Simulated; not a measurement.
Single-point calculation, with input and output: AlN

- system: AlN (P1, 12 atoms in the cell)
- method: DFT PBE, scalar-relativistic, plane waves, PAW, spin-polarised

The structure was made by a generator, so it may or may not be a known phase.

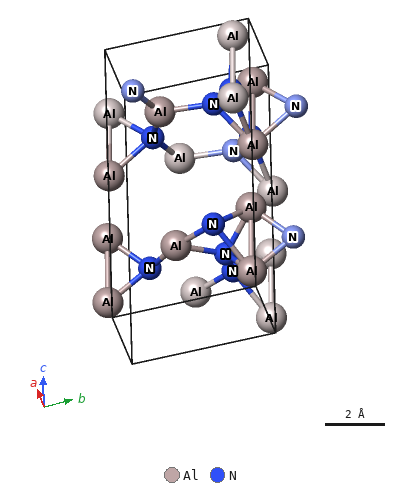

Fig. 1: The structure as given in the input (ball-and-stick view of the cell of the calculation, seen at an oblique angle; neighbours outside the cell are drawn fainter).

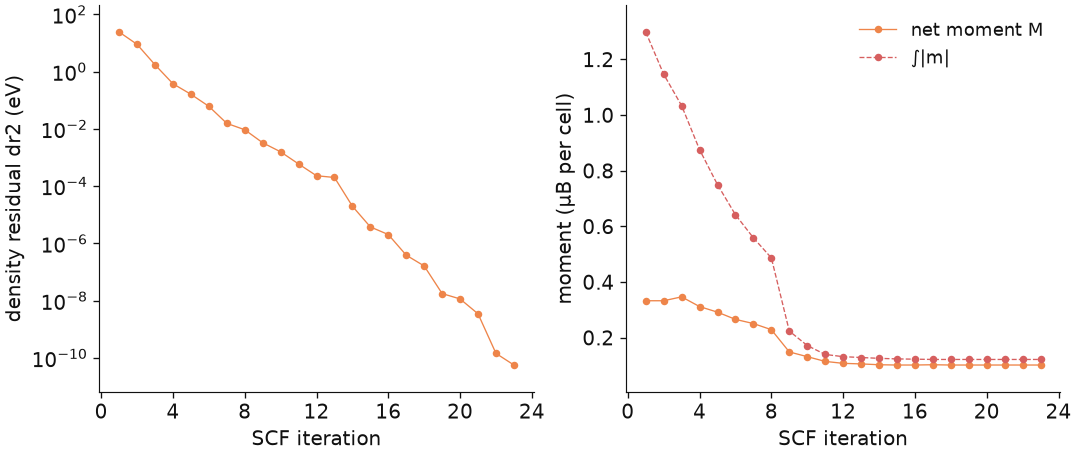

Fig. 2: Convergence of the self-consistent field: density residual dr2 and magnetic moment against the SCF iteration. The residual falls at every step. The net moment goes from 0.3 to 0.1 μB per cell.

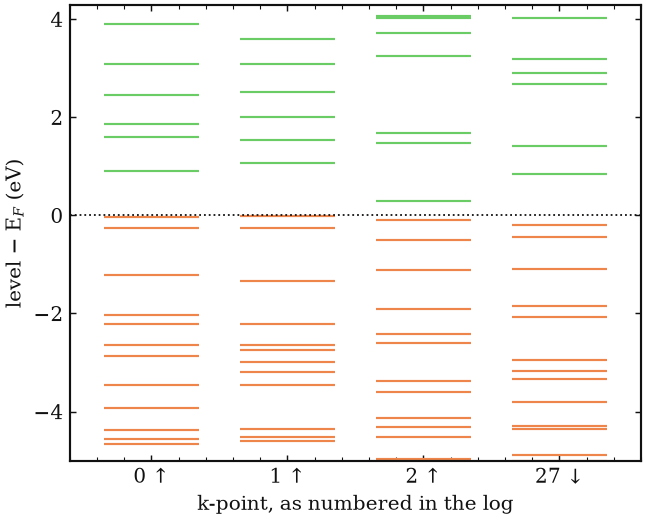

Fig. 3: Kohn–Sham levels near the Fermi level (dotted) at the few k-points that the log prints; levels within 0.02 eV of each other stand side by side. The system is metallic on the full mesh.

These pictures come from the run below.

## Input file
```yaml
crystal:
  lattice:
    - [3.6159412176, 0.0, 0.0]
    - [1.1582918903, 5.2531398886, 0.0]
    - [1.3462532862, 0.2389300259, 9.6480853892]
  atoms:
    - { symbol: Al, position: [0.3248932178, 0.9298752188, 0.887295899] }
    - { symbol: Al, position: [0.6348893507, 0.9355056516, 0.3656584183] }
    - { symbol: Al, position: [0.4542723487, 0.9360950045, 0.6316213177] }
    - { symbol: Al, position: [0.7147622863, 0.9367746883, 0.1133127107] }
    - { symbol: Al, position: [0.8176299444, 0.3466576717, 0.759647809] }
    - { symbol: Al, position: [0.8681961449, 0.4381814782, 0.2404851272] }
    - { symbol: "N", position: [0.7405640427, 0.7097413539, 0.7599127602], spin: 1.0 }
    - { symbol: "N", position: [0.44831066, 0.7277564572, 0.2495210782], spin: 1.0 }
    - { symbol: "N", position: [0.0134429158, 0.8675478906, 0.7474195208], spin: 1.0 }
    - { symbol: "N", position: [0.0728799455, 0.7275498731, 0.2512042714], spin: 1.0 }
    - { symbol: "N", position: [0.3551320121, 0.2316968063, 0.7573799222], spin: 1.0 }
    - { symbol: "N", position: [0.5550271311, 0.2126179058, 0.2365411655], spin: 1.0 }
basis:
  ecutwfc: 420
kpoints:
  mp_grid: { grid: [6, 4, 2] }
hamiltonian:
  xc: pbe
scf:
  occupations: { method: gaussian, width: 0.1 }
  lower_state_search: "off"
output:
  forces: true
  stress: true
  eigenvalues: true
  populations: true
magnetization:
  spin_polarized: true
```

Run as:
```bash
dft run input.yaml --threads 1 --pin off --max-ram 2560MiB --backend cpu --events-out ev --progress --plain --runs-dir out
```

## The program's output
```
Engine: dft, aarch64-unknown-linux-gnu
Pseudopotentials: kind: paw
Pseudopotential: Al, paw, valence charge 3, recommended cutoff 420 eV (normal), Al.paw
Pseudopotential: N, paw, valence charge 5, recommended cutoff 420 eV (normal), N.paw
Functional definition: PBE
  parameter kappa = 0.804
  parameter beta = 0.06672455060314922
  exchange = pbe_x(kappa = kappa, mu = beta*pi^2/3)
  correlation = pbe_c(beta = beta)
Crystal: 12 atoms, lattice volume = 183.266 Å³
Basis set: ecut = 420 eV, 3551 PW (Γ), exchange–correlation on 50×72×144 points (8 copies of the dense FFT grid, shifted against one another)
Bands: 39, of which v1, the nominal top of the filled ones, is band 24 counted from 1 (23 counted from 0)
Symmetry: 1 space group operations
Space group: P1 (ITA 1), of the structure as read, at distance tolerance 5.7e-5 Å
Magnetic group: BNS 1.1 (UNI 1), of the structure as read, at distance tolerance 5.7e-5 Å
k-points: 28 of 48 (time reversal used)
Non-local potential: Al, projectors of the file, l = 0: 2, l = 1: 2, l = 2: 1
Non-local potential: N, projectors of the file, l = 0: 2, l = 1: 2, l = 2: 1
PAW form: soft (Blöchl's): semilocal exchange-correlation on the pseudo side does not see the compensation charge
PAW one-centre angular grid: Al, 110 points (default); XC on 64 Gauss nodes
PAW one-centre angular grid: N, 110 points (default); XC on 64 Gauss nodes
Initial density: superposition of atomic densities (chi_scale 0.1, normalization cell, long waves kept (reshape's long-wave potential 0.14 eV rms))
Starting moments: Σ|m| = 6 μB on 6 of 12 sites
Initial wavefunctions: pseudopotential atomic-orbital guess
Functional: x = pbe(κ = 0.804, μ = 0.2195149727645171), c = pbe(β = 0.06672455060314922)
SCF iter   1: F=—  HF=-5535.784003 eV  |F-HF|=—  |Δ(HF+E_count)|=         —  Δρ=8.04e-2 (↑3.81e-2 ↓8.04e-2)  dr2=2.43e1  dr2_m=2.52e0  M=0.333 μB ∫|m|=1.299 μB  β_m=0.30  ethr=3.10e-3  ⟨swp⟩=8.9  Hψ=11460  notcnv=0  defer=1
preconditioner: auto → Kerker (q_TF=auto, 2.182 Å⁻¹)  [metal: Δε(μ)=0.009 eV  Ē_g=11.843 eV  σ=0.100 eV  W_gap=0.05  n_scr=32 (ndim 8)  ℏωp=18.3 eV  f_vac=0.003  D(μ)=1.52/eV (n_scr^D=4)]
spin=Collinear: Kerker preconditioning applied to the charge; magnetization (m = ρ↑ − ρ↓) channel mixes plain (no charge-response kernel on spin).
SCF iter   2: F=—  HF=-5532.405704 eV  |F-HF|=—  |Δ(HF+E_count)|=    3.38e0  Δρ=4.86e-2 (↑2.76e-2 ↓4.86e-2)  dr2=8.98e0  dr2_m=1.28e0  M=0.333 μB ∫|m|=1.147 μB  β_m=0.30  ethr=3.10e-3  ⟨swp⟩=2.4  Hψ=4230  notcnv=0  defer=517
SCF iter   3: F=—  HF=-5530.706950 eV  |F-HF|=—  |Δ(HF+E_count)|=    1.70e0  Δρ=2.73e-2 (↑2.73e-2 ↓2.16e-2)  dr2=1.74e0  dr2_m=6.73e-1  M=0.347 μB ∫|m|=1.034 μB  β_m=0.30  ethr=3.10e-3  ⟨swp⟩=2.9  Hψ=3762  notcnv=0  defer=514
SCF iter   4: F=—  HF=-5530.485679 eV  |F-HF|=—  |Δ(HF+E_count)|=   2.21e-1  Δρ=1.61e-2 (↑1.45e-2 ↓1.61e-2)  dr2=3.78e-1  dr2_m=3.67e-1  M=0.312 μB ∫|m|=0.876 μB  β_m=0.30  ethr=3.10e-3  ⟨swp⟩=3.0  Hψ=3898  notcnv=0  defer=501
SCF iter   5: F=—  HF=-5530.538667 eV  |F-HF|=—  |Δ(HF+E_count)|=   5.30e-2  Δρ=1.18e-2 (↑1.18e-2 ↓1.15e-2)  dr2=1.62e-1  dr2_m=2.07e-1  M=0.292 μB ∫|m|=0.750 μB  β_m=0.30  ethr=7.87e-4  ⟨swp⟩=1.8  Hψ=2270  notcnv=0  defer=492
SCF iter   6: F=—  HF=-5530.585020 eV  |F-HF|=—  |Δ(HF+E_count)|=   4.64e-2  Δρ=9.33e-3 (↑8.01e-3 ↓9.33e-3)  dr2=6.15e-2  dr2_m=1.21e-1  M=0.266 μB ∫|m|=0.642 μB  β_m=0.30  ethr=3.38e-4  ⟨swp⟩=2.2  Hψ=2825  notcnv=0  defer=490
SCF iter   7: F=—  HF=-5530.625094 eV  |F-HF|=—  |Δ(HF+E_count)|=   4.01e-2  Δρ=7.07e-3 (↑7.07e-3 ↓6.23e-3)  dr2=1.56e-2  dr2_m=7.14e-2  M=0.251 μB ∫|m|=0.559 μB  β_m=0.30  ethr=1.28e-4  ⟨swp⟩=2.2  Hψ=2979  notcnv=0  defer=490
Mixer restart at iter 7: flushing history
spin-set hold released at iteration 7 (site moments contracting): the magnetisation degrees of freedom join the quasi-Newton model from the next iteration; the mixer history was flushed
SCF iter   8: F=—  HF=-5530.644855 eV  |F-HF|=—  |Δ(HF+E_count)|=   1.98e-2  Δρ=5.35e-3 (↑5.35e-3 ↓5.04e-3)  dr2=9.35e-3  dr2_m=4.38e-2  M=0.229 μB ∫|m|=0.487 μB  β_m=0.65  ethr=3.24e-5  ⟨swp⟩=1.7  Hψ=2752  notcnv=0  defer=483
SCF iter   9: F=—  HF=-5530.680705 eV  |F-HF|=—  |Δ(HF+E_count)|=   3.58e-2  Δρ=1.05e-3 (↑1.05e-3 ↓7.62e-4)  dr2=3.28e-3  dr2_m=1.20e-3  M=0.149 μB ∫|m|=0.224 μB  β_m=0.72  ethr=1.95e-5  ⟨swp⟩=2.0  Hψ=3166  notcnv=0  defer=483
SCF iter  10: F=—  HF=-5530.682393 eV  |F-HF|=—  |Δ(HF+E_count)|=   1.69e-3  Δρ=4.11e-4 (↑4.09e-4 ↓4.11e-4)  dr2=1.58e-3  dr2_m=2.18e-4  M=0.132 μB ∫|m|=0.172 μB  β_m=0.86  ethr=6.84e-6  ⟨swp⟩=2.5  Hψ=3217  notcnv=0  defer=480
SCF iter  11: F=—  HF=-5530.682928 eV  |F-HF|=—  |Δ(HF+E_count)|=   5.35e-4  Δρ=2.28e-4 (↑1.38e-4 ↓2.28e-4)  dr2=5.96e-4  dr2_m=1.81e-5  M=0.115 μB ∫|m|=0.140 μB  β_m=0.86  ethr=3.29e-6  ⟨swp⟩=2.1  Hψ=2944  notcnv=0  defer=480
SCF iter  12: F=—  HF=-5530.682975 eV  |F-HF|=—  |Δ(HF+E_count)|=   4.70e-5  Δρ=1.76e-4 (↑1.76e-4 ↓1.09e-4)  dr2=2.31e-4  dr2_m=5.83e-6  M=0.108 μB ∫|m|=0.132 μB  β_m=0.87  ethr=1.24e-6  ⟨swp⟩=2.4  Hψ=2866  notcnv=0  defer=480
SCF iter  13: F=—  HF=-5530.682981 eV  |F-HF|=—  |Δ(HF+E_count)|=   6.80e-6  Δρ=1.36e-4 (↑7.36e-5 ↓1.36e-4)  dr2=2.01e-4  dr2_m=3.19e-6  M=0.106 μB ∫|m|=0.129 μB  β_m=0.75  ethr=4.82e-7  ⟨swp⟩=2.7  Hψ=2830  notcnv=0  defer=480
SCF iter  14: F=—  HF=-5530.682976 eV  |F-HF|=—  |Δ(HF+E_count)|=   5.16e-6  Δρ=4.66e-5 (↑4.00e-5 ↓4.66e-5)  dr2=1.99e-5  dr2_m=2.07e-6  M=0.103 μB ∫|m|=0.126 μB  β_m=0.84  ethr=4.20e-7  ⟨swp⟩=1.3  Hψ=1730  notcnv=0  defer=480
SCF iter  15: F=—  HF=-5530.682930 eV  |F-HF|=—  |Δ(HF+E_count)|=   4.62e-5  Δρ=3.10e-5 (↑1.59e-5 ↓3.10e-5)  dr2=3.77e-6  dr2_m=7.26e-7  M=0.102 μB ∫|m|=0.124 μB  β_m=0.92  ethr=4.14e-8  ⟨swp⟩=2.0  Hψ=3045  notcnv=0  defer=481
SCF iter  16: F=—  HF=-5530.682932 eV  |F-HF|=—  |Δ(HF+E_count)|=   1.69e-6  Δρ=1.84e-5 (↑1.84e-5 ↓1.45e-5)  dr2=2.04e-6  dr2_m=6.74e-8  M=0.102 μB ∫|m|=0.123 μB  β_m=0.78  ethr=7.86e-9  ⟨swp⟩=2.0  Hψ=3033  notcnv=0  defer=483
SCF iter  17: F=—  HF=-5530.682931 eV  |F-HF|=—  |Δ(HF+E_count)|=   2.15e-7  Δρ=5.53e-6 (↑5.53e-6 ↓4.11e-6)  dr2=3.88e-7  dr2_m=1.12e-8  M=0.103 μB ∫|m|=0.122 μB  β_m=0.89  ethr=4.25e-9  ⟨swp⟩=2.0  Hψ=3009  notcnv=0  defer=483
SCF iter  18: F=—  HF=-5530.682932 eV  |F-HF|=—  |Δ(HF+E_count)|=   5.42e-8  Δρ=2.58e-6 (↑2.58e-6 ↓2.47e-6)  dr2=1.63e-7  dr2_m=1.73e-9  M=0.102 μB ∫|m|=0.122 μB  β_m=0.94  ethr=8.08e-10  ⟨swp⟩=2.5  Hψ=2746  notcnv=0  defer=483
iter 19 did not close the SCF: its close was put off for a magnetic moment that had not settled (scf_convergence_deferred on its scf_iter line)
SCF iter  19: F=-5530.682932 eV  HF=-5530.682932 eV  |F-HF|=6.79e-9  |Δ(HF+E_count)|=   1.19e-8  Δρ=1.27e-6 (↑1.23e-6 ↓1.27e-6)  dr2=1.77e-8  dr2_m=1.22e-9  M=0.102 μB ∫|m|=0.122 μB  β_m=0.97  ethr=2.08e-10  ⟨swp⟩=13.7  Hψ=11637  notcnv=0
iter 20 did not close the SCF: its close was put off for a magnetic moment that had not settled (scf_convergence_deferred on its scf_iter line)
SCF iter  20: F=-5530.682932 eV  HF=-5530.682932 eV  |F-HF|=8.74e-9  |Δ(HF+E_count)|=   4.89e-9  Δρ=1.09e-6 (↑9.32e-7 ↓1.09e-6)  dr2=1.15e-8  dr2_m=2.38e-10  M=0.102 μB ∫|m|=0.122 μB  β_m=0.84  ethr=3.70e-11  ⟨swp⟩=1.6  Hψ=5412  notcnv=0
iter 21 did not close the SCF: its close was put off for a magnetic moment that had not settled (scf_convergence_deferred on its scf_iter line)
SCF iter  21: F=-5530.682932 eV  HF=-5530.682932 eV  |F-HF|=2.59e-9  |Δ(HF+E_count)|=  3.20e-10  Δρ=5.44e-7 (↑5.44e-7 ↓4.16e-7)  dr2=3.47e-9  dr2_m=7.01e-11  M=0.102 μB ∫|m|=0.122 μB  β_m=0.76  ethr=2.40e-11  ⟨swp⟩=1.6  Hψ=5297  notcnv=0
iter 22 did not close the SCF: its close was put off for a magnetic moment that had not settled (scf_convergence_deferred on its scf_iter line)
SCF iter  22: F=-5530.682932 eV  HF=-5530.682932 eV  |F-HF|=2.09e-10  |Δ(HF+E_count)|=  7.64e-11  Δρ=2.62e-7 (↑1.43e-7 ↓2.62e-7)  dr2=1.44e-10  dr2_m=4.83e-11  M=0.102 μB ∫|m|=0.122 μB  β_m=0.88  ethr=7.24e-12  ⟨swp⟩=1.0  Hψ=5184  notcnv=0
SCF iter  23: F=-5530.682932 eV  HF=-5530.682932 eV  |F-HF|=1.46e-11  |Δ(HF+E_count)|=  3.20e-10  Δρ=1.19e-7 (↑1.19e-7 ↓9.73e-8)  dr2=5.66e-11  dr2_m=1.04e-11  M=0.102 μB ∫|m|=0.122 μB  ethr=1.00e-12  ⟨swp⟩=1.0  Hψ=5026  notcnv=0
SCF 1 converged in 23 iterations: F = -5530.682932 eV  dr2 = 5.66e-11
  greatest PAW one-centre occupation: 0.795 electrons in one spin orbital (limit 2), on the N atom at site 7 (counted from 0), in its partial waves of l = 0
SCF converged after 23 iterations
Magnetization: 0.1023 μB (24.0512 up, 23.9488 down)
Absolute magnetization: 0.1225 μB (∫|ρ↑−ρ↓|, with the PAW one-centre terms)
Spin contamination: 0.0028 ħ² per cell (⟨S²⟩ above its minimum at these occupations)
Per-site moments (μB) at R_I (Å): [(-0.0002607533737731063, 0.811940240646122), (0.0006490765703783978, 0.7828958668688094), (-7.046013905143809e-5, 0.7893278159109728), (0.0017283862992853599, 0.7835271356753513), (-1.7868403126804032e-5, 0.7861780140938217), (-0.0002587495465554582, 0.7566707205523012), (4.716145000767914e-5, 0.5870658542923195), (0.024322226175644775, 0.5591875255533887), (-2.641527166956632e-5, 0.5870658542923195), (0.023912138392928297, 0.5591875255533887), (-0.0002814619428723879, 0.7861780140938217), (0.00025061333531095035, 0.7566707205523012)]
Free energy (F): -5530.682932 eV
Harris-Foulkes:  -5530.682932 eV  (|F-HF|=1.46e-11)
Internal energy: -5530.673454 eV  (E = F + TS)
E sigma→0 (E₀):  -5530.678193 eV
Entropy (-TS):   -0.009477 eV (-0.790 meV/atom)
Fermi energy:    5.527238 eV
--- Per-component energies (eV) ---
  E_band       = -78.883414
  E_kinetic    = 932.647778
  E_local      = -2498.568866  (includes V_loc(G=0)·N_el)
  E_nonlocal   = 334.856751
  E_hartree    = 960.226509
  E_xc         = -598.678394
  E_vxc        = -631.447689  (∫ρ·V_xc dr)
  E_paw        = -3568.143198  (= ΣΔE_a)
  E_vpaw       = -136.825060  (= ΣTr[D̂ρ^β])
  E_aug_tail   = 0.000566  (compensation charges beyond the density's cutoff)
  E_ewald      = -1093.014601
  E_smearing   = -0.009477  (= −TS)
  E_closure    = -0.000000  (closes the sum)
  Σ components = -5530.682932   (vs F -5530.682932, Δ=0.00e0)
--- Forces (eV/Å), atoms counted from 1 ---
  atom   1  Al    -0.02736554    -0.01927847     0.00194205
  atom   2  Al     0.01309376    -0.01642975    -0.03162901
  atom   3  Al    -0.00311245     0.00668263     0.00271710
  atom   4  Al     0.01344424    -0.01664439     0.02759344
  atom   5  Al    -0.00470625     0.00938361    -0.00558710
  atom   6  Al     0.00338735     0.02652075     0.00894625
  atom   7  N      0.02660110     0.00615578    -0.00470061
  atom   8  N      0.01357551     0.01330927     0.00246679
  atom   9  N      0.02198629     0.00926616     0.03484046
  atom  10  N     -0.05606246     0.00479088    -0.01269589
  atom  11  N     -0.01559281    -0.01170895    -0.01691495
  atom  12  N      0.01475876    -0.01201714    -0.00698140
  max |Σ_I F_I| component: 3.04e-5 eV/Å
--- Stress (GPa, compression-positive) ---
        0.534759      -0.213924       0.104081
       -0.213895      -0.082017      -0.029013
        0.104081      -0.029024       0.115895
  P = ⅓ Tr σ = 0.1895 GPa (1.895 kbar)
--- Band table (eV; the first three rows and the last of 56) ---
  k-point 0 ↑: bands = ["-14.2775", "-13.9540", "-9.7332", "-9.1300", "-6.2190", "-4.8493", "-4.1503", "-2.6284", "-2.5699", "-2.3405", "-1.4796", "-1.3568", "0.8615", "0.9581", "1.1527", "1.5960", "2.0645", "2.6539", "2.8791", "3.3077", "3.5005", "4.3046", "5.2732", "5.5037", "6.4280", "7.1329", "7.3991", "7.9753", "8.6144", "9.4326", "9.9448", "10.2216", "10.4882", "11.0114", "11.0888", "11.5005", "11.7858", "12.4179", "13.2598"]
  k-point 1 ↑: bands = ["-14.2773", "-13.9543", "-9.7330", "-9.1306", "-6.2190", "-4.8493", "-4.1536", "-2.6389", "-2.4614", "-2.1207", "-1.9536", "-1.3649", "0.9216", "1.0077", "1.1686", "2.0614", "2.3424", "2.5361", "2.7894", "2.8900", "3.3188", "4.1899", "5.2741", "5.5124", "6.5876", "7.0573", "7.5337", "8.0444", "8.6244", "9.1180", "10.1260", "10.3676", "10.4281", "10.9041", "11.3479", "11.7713", "12.0191", "12.3771", "12.7764"]
  k-point 2 ↑: bands = ["-14.2585", "-13.9237", "-9.8781", "-9.2357", "-6.0501", "-4.8609", "-4.2472", "-2.6441", "-2.4286", "-2.0213", "-1.3859", "-0.9260", "0.5603", "1.0019", "1.2202", "1.3870", "1.9286", "2.1410", "2.9221", "3.1064", "3.6163", "4.4189", "5.0317", "5.4279", "5.8178", "7.0015", "7.2052", "8.7783", "9.2453", "9.5441", "9.6018", "10.2354", "10.6241", "10.9416", "11.1984", "11.4716", "11.8773", "12.6346", "13.1457"]
  k-point 27 ↓: bands = ["-13.5201", "-13.3966", "-9.6625", "-9.3592", "-8.4782", "-7.7484", "-2.8262", "-1.3151", "-1.2771", "-0.5898", "-0.1065", "0.4720", "0.5212", "0.6393", "1.1658", "1.2316", "1.7122", "2.1993", "2.3633", "2.5687", "3.4457", "3.6710", "4.4254", "5.0842", "5.3305", "6.3722", "6.9342", "8.2064", "8.4407", "8.7273", "9.5473", "10.0773", "10.7015", "11.0144", "11.2390", "11.6869", "12.0985", "12.4046", "12.5949"]
--- Löwdin populations: 12 sites ---
  site symbol       q [e]    m [muB]
     0     Al      2.3964    -0.0014
     1     Al      2.3129     0.0009
     2     Al      2.3002    -0.0005
     3     Al      2.4021     0.0048
     4     Al      1.9328    -0.0003
     5     Al      1.9824    -0.0044
     6      N      5.6009     0.0001
     7      N      5.5838     0.0509
     8      N      5.5607    -0.0000
     9      N      5.5384     0.0506
    10      N      5.9738    -0.0004
    11      N      5.9633     0.0003
  spilling = 0.009425 (of n_electrons = 48.000000)
```

## File populations.tsv
```
# site	symbol	l	j	q_up	q_dn
# orbitals = lowdin
# n_electrons = 48.000000
# spilling = 0.009425
0	Al	0_3S	-	0.393343	0.393972
0	Al	1_3P	-	0.804176	0.804897
1	Al	0_3S	-	0.369922	0.370176
1	Al	1_3P	-	0.787008	0.785817
2	Al	0_3S	-	0.370821	0.371055
2	Al	1_3P	-	0.779008	0.779291
3	Al	0_3S	-	0.386902	0.387639
3	Al	1_3P	-	0.816549	0.811020
4	Al	0_3S	-	0.325455	0.325485
4	Al	1_3P	-	0.640787	0.641040
5	Al	0_3S	-	0.337432	0.338407
5	Al	1_3P	-	0.651569	0.654952
6	N	0_2S	-	0.702334	0.702334
6	N	1_2P	-	2.098168	2.098074
7	N	0_2S	-	0.683113	0.681997
7	N	1_2P	-	2.134254	2.084433
8	N	0_2S	-	0.714042	0.714078
8	N	1_2P	-	2.066290	2.066290
9	N	0_2S	-	0.688380	0.687276
9	N	1_2P	-	2.106132	2.056609
10	N	0_2S	-	0.729647	0.729728
10	N	1_2P	-	2.257068	2.257368
11	N	0_2S	-	0.737778	0.737909
11	N	1_2P	-	2.244037	2.243564
```

## Key numbers

```csv
quantity,value
outcome,converged
space group (tolerance 0.01 Å),P1 (1)
electrons treated,48
free energy,−5530.6829 eV
Fermi energy,5.527 eV
gap on the k-point mesh,none (metallic)
net moment of the cell,0.10 μB
integrated absolute moment,0.12 μB
pressure,0.19 GPa
largest force (length of the vector),0.058 eV/Å
hardware,"1 thread of Arm Neoverse V1, 24 GiB of memory available, shared host"
wall time,89 s
peak memory,0.53 GiB
```
